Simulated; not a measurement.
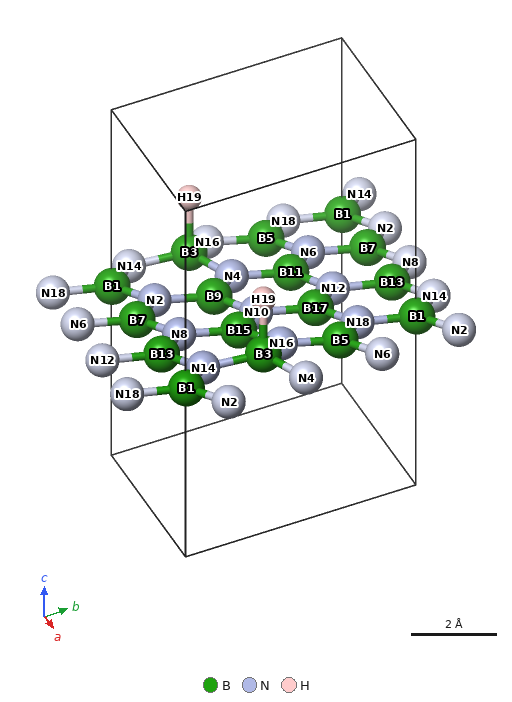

*The input geometry (ball-and-stick view of the cell of the calculation, with the vacuum cut short, seen slightly off an axis; neighbours outside the cell are drawn fainter; atoms are numbered from 1 in the order of the input). An atom can appear more than once, as a periodic image.*

## B$_{9}$HN$_{9}$: nudged elastic band (part 1 of 4)

The run: nudged elastic band of B$_{9}$HN$_{9}$ (slab, 19 atoms in the cell). Method and program: DFT PBE-D3(BJ), scalar-relativistic, plane waves, PAW, spin-polarised.

It belongs to a series of runs on one base structure; here: band between the two ends. Figures and captions count atoms from 1; the log counts them from 0 in places.

Input file
```yaml
crystal:
  lattice:
    - [7.53, 0.0, 0.0]
    - [-3.765, 6.521171, 0.0]
    - [0.0, 0.0, 11.0]
  atoms:
    - { symbol: B, position: [0.00152344, 0.00340484, 0.08706786] }
    - { symbol: "N", position: [0.22408866, 0.11519265, 0.08871344] }
    - { symbol: B, position: [0.00194481, 0.33736134, 0.10985367] }
    - { symbol: "N", position: [0.22676715, 0.44975845, 0.0893311], spin: 0.08 }
    - { symbol: B, position: [0.00152862, 0.67088252, 0.08703169] }
    - { symbol: "N", position: [0.22408848, 0.7816478, 0.08869232] }
    - { symbol: B, position: [0.3352709, 0.00401259, 0.0885665] }
    - { symbol: "N", position: [0.55763354, 0.11519282, 0.08871279] }
    - { symbol: B, position: [0.33588036, 0.33775063, 0.08703309] }
    - { symbol: "N", position: [0.55754549, 0.44856195, 0.0836507] }
    - { symbol: B, position: [0.33588259, 0.67088183, 0.08703233] }
    - { symbol: "N", position: [0.55755105, 0.78173955, 0.08367365] }
    - { symbol: B, position: [0.66841098, 0.00340489, 0.08706747] }
    - { symbol: "N", position: [0.88952598, 0.1125225, 0.08941937], spin: 0.08 }
    - { symbol: B, position: [0.66839914, 0.3377507, 0.08703208] }
    - { symbol: "N", position: [0.8895205, 0.44975871, 0.08932802], spin: 0.08 }
    - { symbol: B, position: [0.66860446, 0.67067969, 0.08344402] }
    - { symbol: "N", position: [0.89071804, 0.78173979, 0.08367202] }
    - { symbol: H, position: [0.00207051, 0.33763115, 0.23522348], spin: 0.24 }
magnetization:
  spin_polarized: true
basis:
  ecutwfc: 420.0
kpoints:
  mp_grid: { grid: [2, 2, 1] }
hamiltonian:
  xc: pbe
  dispersion: d3bj
scf:
  occupations: { method: gaussian, width: 0.02 }
  lower_state_search: "off"
neb:
  images: 7
  f_tol: 0.05
  initial_path: idpp
  max_iterations: 49
  spring: 2.0
  final_atoms:
    - { symbol: B, position: [0.0019378, 0.00401304, 0.08344402] }
    - { symbol: "N", position: [0.22405138, 0.11507314, 0.08367202] }
    - { symbol: B, position: [0.00174432, 0.33673824, 0.08706747] }
    - { symbol: "N", position: [0.22285932, 0.44585585, 0.08941937] }
    - { symbol: B, position: [0.00173248, 0.67108405, 0.08703208] }
    - { symbol: "N", position: [0.22285384, 0.78309206, 0.08932802] }
    - { symbol: B, position: [0.33486196, 0.00421587, 0.08703169] }
    - { symbol: "N", position: [0.55742182, 0.11498115, 0.08869232] }
    - { symbol: B, position: [0.33485678, 0.33673819, 0.08706786] }
    - { symbol: "N", position: [0.557422, 0.448526, 0.08871344] }
    - { symbol: B, position: [0.33527815, 0.67069469, 0.10985367] }
    - { symbol: "N", position: [0.56010049, 0.7830918, 0.0893311] }
    - { symbol: B, position: [0.66921593, 0.00421518, 0.08703233] }
    - { symbol: "N", position: [0.89088439, 0.1150729, 0.08367365] }
    - { symbol: B, position: [0.66860424, 0.33734594, 0.0885665] }
    - { symbol: "N", position: [0.89096688, 0.44852617, 0.08871279] }
    - { symbol: B, position: [0.6692137, 0.67108398, 0.08703309] }
    - { symbol: "N", position: [0.89087883, 0.7818953, 0.0836507] }
    - { symbol: H, position: [0.33540385, 0.6709645, 0.23522348] }
  order_check: true
```

Command:
```bash
dft run input.yaml --threads 2 --pin off --max-ram 5120MiB --backend cpu --events-out ev --progress --plain --runs-dir out
```

What the program printed
```
Warning: neb: disabling space-group detection — the band's intermediate images generally break the endpoint symmetry, so no spatial operation reduces the k-mesh or symmetrises the density, except that a semilocal band can use its path's symmetry ahead of convergence; time reversal is kept, so that k and −k are solved as one point where they differ and the mesh holds both, and exact exchange and, on two spinor components, a DFT+U term hold to it where the run has them: on two components no moment then forms, and a state that bears one, which a typed moment (crystal.atoms[].spin; refused beside efield: under a hybrid functional) reaches, can lie lower, under hf by electronvolts; crystal.symmetry.detect: false (a key that needs symmetry detection or time reversal refuses this as the deck is read) with time_reversal: false beside it drops time reversal too
Engine: dft, x86_64-unknown-linux-gnu
Pseudopotentials: kind: paw
Pseudopotential: B, paw, valence charge 3, recommended cutoff 420 eV (normal), B.paw
Pseudopotential: N, paw, valence charge 5, recommended cutoff 420 eV (normal), N.paw
Pseudopotential: H, paw, valence charge 1, recommended cutoff 420 eV (normal), H.paw
Functional definition: PBE
  parameter kappa = 0.804
  parameter beta = 0.06672455060314922
  exchange = pbe_x(kappa = kappa, mu = beta*pi^2/3)
  correlation = pbe_c(beta = beta)
parallel-image band execution: 2 concurrent image workers
NEB image 0
Crystal: 19 atoms, lattice volume = 540.149 Å³
Basis set: ecut = 420 eV, 10609 PW (Γ), exchange–correlation on 108×108×150 points (8 copies of the dense FFT grid, shifted against one another)
Bands: 56, of which v1, the nominal top of the filled ones, is band 37 counted from 1 (36 counted from 0)
Symmetry: 1 space group operations
k-points: 4
Non-local potential: B, projectors of the file, l = 0: 2, l = 1: 2, l = 2: 1
Non-local potential: N, projectors of the file, l = 0: 2, l = 1: 2, l = 2: 1
Non-local potential: H, projectors of the file, l = 0: 2, l = 1: 1
PAW form: soft (Blöchl's): semilocal exchange-correlation on the pseudo side does not see the compensation charge
PAW one-centre angular grid: B, 110 points (default); XC on 64 Gauss nodes
PAW one-centre angular grid: N, 110 points (default); XC on 64 Gauss nodes
PAW one-centre angular grid: H, 110 points (default); XC on 64 Gauss nodes
Initial density: superposition of atomic densities (neutral atoms: chi_scale 0, normalization atom)
Starting moments: Σ|m| = 0.48 μB on 4 of 19 sites
Initial wavefunctions: pseudopotential atomic-orbital guess
Functional: x = pbe(κ = 0.804, μ = 0.2195149727645171), c = pbe(β = 0.06672455060314922)
SCF iter   1: F=—  HF=-4913.158703 eV  |F-HF|=—  |Δ(HF+E_count)|=         —  Δρ=4.61e-2 (↑4.61e-2 ↓4.50e-2)  dr2=4.65e1  dr2_m=1.47e-1  M=1.000 μB ∫|m|=1.007 μB  β_m=1.00  ethr=3.10e-3  ⟨swp⟩=9.2  Hψ=2622  notcnv=0  defer=14
preconditioner: auto → Resta (q_TF=auto, 1.954 Å⁻¹)  ε∞=1.7  [insulator: Δε(μ)=0.456 eV  Ē_g=16.848 eV  σ=0.020 eV  W_gap=1.00  n_scr=60 (ndim 8)  ℏωp=13.7 eV  f_vac=0.596  D(μ)=0.00/eV (n_scr^D=0)  ε∞_Penn≈1.7  vacuum switching on, ρ_ref=2.1e-2 e/Å³]
spin=Collinear: Resta preconditioning applied to the charge; magnetization (m = ρ↑ − ρ↓) channel mixes plain (no charge-response kernel on spin).
SCF iter   2: F=—  HF=-4900.490828 eV  |F-HF|=—  |Δ(HF+E_count)|=    1.27e1  Δρ=2.14e-2 (↑2.14e-2 ↓2.11e-2)  dr2=9.78e0  dr2_m=7.87e-3  M=1.000 μB ∫|m|=1.035 μB  β_m=1.00  ethr=3.10e-3  ⟨swp⟩=4.1  Hψ=1109  notcnv=0  defer=116
SCF iter   3: F=—  HF=-4897.379540 eV  |F-HF|=—  |Δ(HF+E_count)|=    3.11e0  Δρ=1.14e-2 (↑1.10e-2 ↓1.14e-2)  dr2=1.67e0  dr2_m=4.48e-3  M=1.000 μB ∫|m|=1.065 μB  β_m=0.30  ethr=3.10e-3  ⟨swp⟩=3.5  Hψ=824  notcnv=0  defer=107
SCF iter   4: F=—  HF=-4896.863608 eV  |F-HF|=—  |Δ(HF+E_count)|=   5.16e-1  Δρ=1.96e-3 (↑1.96e-3 ↓1.64e-3)  dr2=4.08e-2  dr2_m=1.51e-3  M=1.000 μB ∫|m|=1.056 μB  β_m=0.30  ethr=2.29e-3  ⟨swp⟩=4.6  Hψ=785  notcnv=0  defer=101
SCF iter   5: F=—  HF=-4896.869185 eV  |F-HF|=—  |Δ(HF+E_count)|=   5.58e-3  Δρ=1.40e-3 (↑1.40e-3 ↓1.21e-3)  dr2=1.65e-2  dr2_m=1.13e-3  M=1.000 μB ∫|m|=1.063 μB  β_m=0.30  ethr=5.59e-5  ⟨swp⟩=4.1  Hψ=719  notcnv=0  defer=105
SCF iter   6: F=—  HF=-4896.874650 eV  |F-HF|=—  |Δ(HF+E_count)|=   5.47e-3  Δρ=4.79e-4 (↑4.01e-4 ↓4.79e-4)  dr2=1.23e-3  dr2_m=7.31e-4  M=1.000 μB ∫|m|=1.066 μB  β_m=0.30  ethr=2.26e-5  ⟨swp⟩=3.5  Hψ=632  notcnv=0  defer=105
SCF iter   7: F=—  HF=-4896.875788 eV  |F-HF|=—  |Δ(HF+E_count)|=   1.14e-3  Δρ=3.09e-4 (↑3.09e-4 ↓3.03e-4)  dr2=1.49e-4  dr2_m=4.04e-4  M=1.000 μB ∫|m|=1.069 μB  β_m=0.30  ethr=1.68e-6  ⟨swp⟩=2.0  Hψ=603  notcnv=0  defer=105
SCF iter   8: F=—  HF=-4896.876334 eV  |F-HF|=—  |Δ(HF+E_count)|=   5.46e-4  Δρ=2.30e-4 (↑2.18e-4 ↓2.30e-4)  dr2=1.90e-5  dr2_m=2.42e-4  M=1.000 μB ∫|m|=1.071 μB  β_m=0.30  ethr=2.04e-7  ⟨swp⟩=2.0  Hψ=635  notcnv=0  defer=105
Mixer restart at iter 8: flushing history
spin-set hold released at iteration 8 (site moments contracting): the magnetisation degrees of freedom join the quasi-Newton model from the next iteration; the mixer history was flushed
SCF iter   9: F=—  HF=-4896.876446 eV  |F-HF|=—  |Δ(HF+E_count)|=   1.12e-4  Δρ=1.82e-4 (↑1.70e-4 ↓1.82e-4)  dr2=1.08e-5  dr2_m=1.50e-4  M=1.000 μB ∫|m|=1.073 μB  β_m=0.64  ethr=2.60e-8  ⟨swp⟩=2.6  Hψ=718  notcnv=0  defer=105
SCF iter  10: F=—  HF=-4896.876864 eV  |F-HF|=—  |Δ(HF+E_count)|=   4.18e-4  Δρ=2.55e-5 (↑2.55e-5 ↓1.37e-5)  dr2=4.60e-6  dr2_m=1.15e-6  M=1.000 μB ∫|m|=1.080 μB  β_m=0.62  ethr=1.47e-8  ⟨swp⟩=3.4  Hψ=924  notcnv=0  defer=105
SCF iter  11: F=—  HF=-4896.876781 eV  |F-HF|=—  |Δ(HF+E_count)|=   8.25e-5  Δρ=1.19e-5 (↑6.74e-6 ↓1.19e-5)  dr2=3.96e-7  dr2_m=3.75e-7  M=1.000 μB ∫|m|=1.080 μB  β_m=0.67  ethr=6.31e-9  ⟨swp⟩=2.0  Hψ=584  notcnv=0  defer=105
iter 12 did not close the SCF: its close was put off for a magnetic moment that had not settled (scf_convergence_deferred on its scf_iter line)
SCF iter  12: F=-4896.876782 eV  HF=-4896.876782 eV  |F-HF|=6.76e-8  |Δ(HF+E_count)|=   7.02e-7  Δρ=4.93e-6 (↑4.93e-6 ↓3.54e-6)  dr2=5.61e-8  dr2_m=8.04e-8  M=1.000 μB ∫|m|=1.080 μB  β_m=0.73  ethr=1.37e-10  ⟨swp⟩=4.6  Hψ=1397  notcnv=0
iter 13 did not close the SCF: its close was put off for a magnetic moment that had not settled (scf_convergence_deferred on its scf_iter line)
SCF iter  13: F=-4896.876782 eV  HF=-4896.876782 eV  |F-HF|=1.84e-8  |Δ(HF+E_count)|=   1.29e-7  Δρ=1.70e-6 (↑1.63e-6 ↓1.70e-6)  dr2=3.17e-8  dr2_m=8.82e-9  M=1.000 μB ∫|m|=1.081 μB  β_m=0.68  ethr=7.68e-11  ⟨swp⟩=2.0  Hψ=1371  notcnv=0
iter 14 did not close the SCF: its close was put off for a magnetic moment that had not settled (scf_convergence_deferred on its scf_iter line)
SCF iter  14: F=-4896.876782 eV  HF=-4896.876782 eV  |F-HF|=1.72e-10  |Δ(HF+E_count)|=   3.03e-9  Δρ=6.08e-7 (↑4.08e-7 ↓6.08e-7)  dr2=1.42e-9  dr2_m=1.03e-9  M=1.000 μB ∫|m|=1.081 μB  β_m=0.73  ethr=4.35e-11  ⟨swp⟩=2.0  Hψ=1306  notcnv=0
SCF iter  15: F=-4896.876782 eV  HF=-4896.876782 eV  |F-HF|=2.89e-10  |Δ(HF+E_count)|=   1.26e-9  Δρ=2.59e-7 (↑2.59e-7 ↓1.12e-7)  dr2=5.00e-10  dr2_m=8.72e-11  M=1.000 μB ∫|m|=1.081 μB  ethr=1.95e-12  ⟨swp⟩=1.0  Hψ=1115  notcnv=0
SCF 1 converged in 15 iterations: F = -4896.876782 eV  dr2 = 5.00e-10
  greatest PAW one-centre occupation: 0.801 electrons in one spin orbital (limit 2), on the N atom at site 15 (counted from 0), in its partial waves of l = 0
NSCF: frozen V_eff on 4 k-points
NEB image 8
SCF iter   1: F=—  HF=-4913.149239 eV  |F-HF|=—  |Δ(HF+E_count)|=         —  Δρ=4.61e-2 (↑4.61e-2 ↓4.51e-2)  dr2=4.65e1  dr2_m=1.66e-1  M=1.000 μB ∫|m|=1.014 μB  β_m=0.30  ethr=3.10e-3  ⟨swp⟩=9.2  Hψ=2639  notcnv=0  defer=14
preconditioner: auto → Resta (q_TF=auto, 1.954 Å⁻¹)  ε∞=1.7  [insulator: Δε(μ)=0.430 eV  Ē_g=16.847 eV  σ=0.020 eV  W_gap=1.00  n_scr=60 (ndim 8)  ℏωp=13.7 eV  f_vac=0.596  D(μ)=0.00/eV (n_scr^D=0)  ε∞_Penn≈1.7  vacuum switching on, ρ_ref=2.1e-2 e/Å³]
spin=Collinear: Resta preconditioning applied to the charge; magnetization (m = ρ↑ − ρ↓) channel mixes plain (no charge-response kernel on spin).
SCF iter   2: F=—  HF=-4900.456363 eV  |F-HF|=—  |Δ(HF+E_count)|=    1.27e1  Δρ=2.18e-2 (↑2.18e-2 ↓2.11e-2)  dr2=9.68e0  dr2_m=6.03e-2  M=1.000 μB ∫|m|=1.018 μB  β_m=0.30  ethr=3.10e-3  ⟨swp⟩=4.2  Hψ=1110  notcnv=0  defer=116
[...]
Mixer restart at iter 7: flushing history
spin-set hold released at iteration 7 (site moments contracting): the magnetisation degrees of freedom join the quasi-Newton model from the next iteration; the mixer history was flushed
  greatest PAW one-centre occupation: 0.801 electrons in one spin orbital (limit 2), on the N atom at site 5 (counted from 0), in its partial waves of l = 0
NSCF: frozen V_eff on 4 k-points
NEB end point (image 0): max|allowed force component| = 1.011e-2 eV/Å (the criterion of neb.relax_end_points is 1.000e-2)
NEB end point (image 8): max|allowed force component| = 1.010e-2 eV/Å (the criterion of neb.relax_end_points is 1.000e-2)
NEB image 1
preconditioner: auto → Resta (q_TF=auto, 1.954 Å⁻¹)  ε∞=1.7  [insulator: Δε(μ)=0.539 eV  Ē_g=16.819 eV  σ=0.020 eV  W_gap=1.00  n_scr=60 (ndim 8)  ℏωp=13.7 eV  f_vac=0.594  D(μ)=0.00/eV (n_scr^D=0)  ε∞_Penn≈1.7  vacuum switching on, ρ_ref=2.1e-2 e/Å³]
spin=Collinear: Resta preconditioning applied to the charge; magnetization (m = ρ↑ − ρ↓) channel mixes plain (no charge-response kernel on spin).
Mixer restart at iter 7: flushing history
spin-set hold released at iteration 7 (site moments contracting): the magnetisation degrees of freedom join the quasi-Newton model from the next iteration; the mixer history was flushed
  greatest PAW one-centre occupation: 0.802 electrons in one spin orbital (limit 2), on the N atom at site 3 (counted from 0), in its partial waves of l = 0
NEB image 2
preconditioner: auto → Resta (q_TF=auto, 1.954 Å⁻¹)  ε∞=1.7  [insulator: Δε(μ)=0.596 eV  Ē_g=16.778 eV  σ=0.020 eV  W_gap=1.00  n_scr=60 (ndim 8)  ℏωp=13.7 eV  f_vac=0.592  D(μ)=0.00/eV (n_scr^D=0)  ε∞_Penn≈1.7  vacuum switching on, ρ_ref=2.0e-2 e/Å³]
spin=Collinear: Resta preconditioning applied to the charge; magnetization (m = ρ↑ − ρ↓) channel mixes plain (no charge-response kernel on spin).
Mixer restart at iter 7: flushing history
spin-set hold released at iteration 7 (site moments contracting): the magnetisation degrees of freedom join the quasi-Newton model from the next iteration; the mixer history was flushed
NEB image 3
preconditioner: auto → Resta (q_TF=auto, 1.954 Å⁻¹)  ε∞=1.7  [insulator: Δε(μ)=0.649 eV  Ē_g=16.674 eV  σ=0.020 eV  W_gap=1.00  n_scr=60 (ndim 8)  ℏωp=13.6 eV  f_vac=0.591  D(μ)=0.00/eV (n_scr^D=0)  ε∞_Penn≈1.7  vacuum switching on, ρ_ref=2.0e-2 e/Å³]
spin=Collinear: Resta preconditioning applied to the charge; magnetization (m = ρ↑ − ρ↓) channel mixes plain (no charge-response kernel on spin).
Mixer restart at iter 7: flushing history
spin-set hold released at iteration 7 (site moments contracting): the magnetisation degrees of freedom join the quasi-Newton model from the next iteration; the mixer history was flushed
NEB image 4
preconditioner: auto → Resta (q_TF=auto, 1.954 Å⁻¹)  ε∞=1.7  [insulator: Δε(μ)=0.672 eV  Ē_g=16.220 eV  σ=0.020 eV  W_gap=1.00  n_scr=60 (ndim 8)  ℏωp=13.3 eV  f_vac=0.591  D(μ)=0.00/eV (n_scr^D=0)  ε∞_Penn≈1.7  vacuum switching on, ρ_ref=1.9e-2 e/Å³]
spin=Collinear: Resta preconditioning applied to the charge; magnetization (m = ρ↑ − ρ↓) channel mixes plain (no charge-response kernel on spin).
Mixer restart at iter 7: flushing history
spin-set hold released at iteration 7 (site moments contracting): the magnetisation degrees of freedom join the quasi-Newton model from the next iteration; the mixer history was flushed
NEB image 5
preconditioner: auto → Resta (q_TF=auto, 1.954 Å⁻¹)  ε∞=1.7  [insulator: Δε(μ)=0.645 eV  Ē_g=16.673 eV  σ=0.020 eV  W_gap=1.00  n_scr=60 (ndim 8)  ℏωp=13.6 eV  f_vac=0.591  D(μ)=0.00/eV (n_scr^D=0)  ε∞_Penn≈1.7  vacuum switching on, ρ_ref=2.0e-2 e/Å³]
spin=Collinear: Resta preconditioning applied to the charge; magnetization (m = ρ↑ − ρ↓) channel mixes plain (no charge-response kernel on spin).
Mixer restart at iter 7: flushing history
spin-set hold released at iteration 7 (site moments contracting): the magnetisation degrees of freedom join the quasi-Newton model from the next iteration; the mixer history was flushed
NEB image 6
preconditioner: auto → Resta (q_TF=auto, 1.954 Å⁻¹)  ε∞=1.7  [insulator: Δε(μ)=0.587 eV  Ē_g=16.778 eV  σ=0.020 eV  W_gap=1.00  n_scr=60 (ndim 8)  ℏωp=13.7 eV  f_vac=0.592  D(μ)=0.00/eV (n_scr^D=0)  ε∞_Penn≈1.7  vacuum switching on, ρ_ref=2.0e-2 e/Å³]
spin=Collinear: Resta preconditioning applied to the charge; magnetization (m = ρ↑ − ρ↓) channel mixes plain (no charge-response kernel on spin).
Mixer restart at iter 7: flushing history
spin-set hold released at iteration 7 (site moments contracting): the magnetisation degrees of freedom join the quasi-Newton model from the next iteration; the mixer history was flushed
NEB image 7
preconditioner: auto → Resta (q_TF=auto, 1.954 Å⁻¹)  ε∞=1.7  [insulator: Δε(μ)=0.525 eV  Ē_g=16.819 eV  σ=0.020 eV  W_gap=1.00  n_scr=60 (ndim 8)  ℏωp=13.7 eV  f_vac=0.594  D(μ)=0.00/eV (n_scr^D=0)  ε∞_Penn≈1.7  vacuum switching on, ρ_ref=2.1e-2 e/Å³]
spin=Collinear: Resta preconditioning applied to the charge; magnetization (m = ρ↑ − ρ↓) channel mixes plain (no charge-response kernel on spin).
Mixer restart at iter 7: flushing history
spin-set hold released at iteration 7 (site moments contracting): the magnetisation degrees of freedom join the quasi-Newton model from the next iteration; the mixer history was flushed
NEB iter   1: max|band force component| = 1.656e0 eV/Å  barrier→ = 0.3829 eV  barrier← = 0.3829 eV  Δτ_max = 0.1836 Å  (132 SCF iters)
  M     (μB):  +1.0000  +1.0000  +1.0000  +1.0000  +1.0000  +1.0000  +1.0000  +1.0000  +1.0000
  M_abs (μB):   1.0818   1.0820   1.0685   1.0539   1.0477   1.0539   1.0686   1.0821   1.0818
NEB image 1
Initial density: handed on by an earlier stage of this run
Starting moments: Σ|m| = 0.48 μB on 4 of 19 sites; this step starts from the density that it was given
Initial wavefunctions: those handed on with the density
preconditioner: auto → Resta (q_TF=auto, 1.954 Å⁻¹)  ε∞=1.9  [insulator: Δε(μ)=1.456 eV  Ē_g=14.146 eV  σ=0.020 eV  W_gap=1.00  n_scr=60 (ndim 8)  ℏωp=13.7 eV  f_vac=0.645  D(μ)=0.00/eV (n_scr^D=0)  ε∞_Penn≈1.9  vacuum switching on, ρ_ref=1.5e-2 e/Å³]
spin=Collinear: Resta preconditioning applied to the charge; magnetization (m = ρ↑ − ρ↓) channel mixes plain (no charge-response kernel on spin).
```

Run time: the PBE-D3(BJ) path search behind this (19 atoms in its input) needed 12 min of wall time on 2 threads of Intel Xeon Platinum 8559C (Emerald Rapids), with a peak memory of 2.1 GiB. The host was shared with other jobs. The program was a development build.
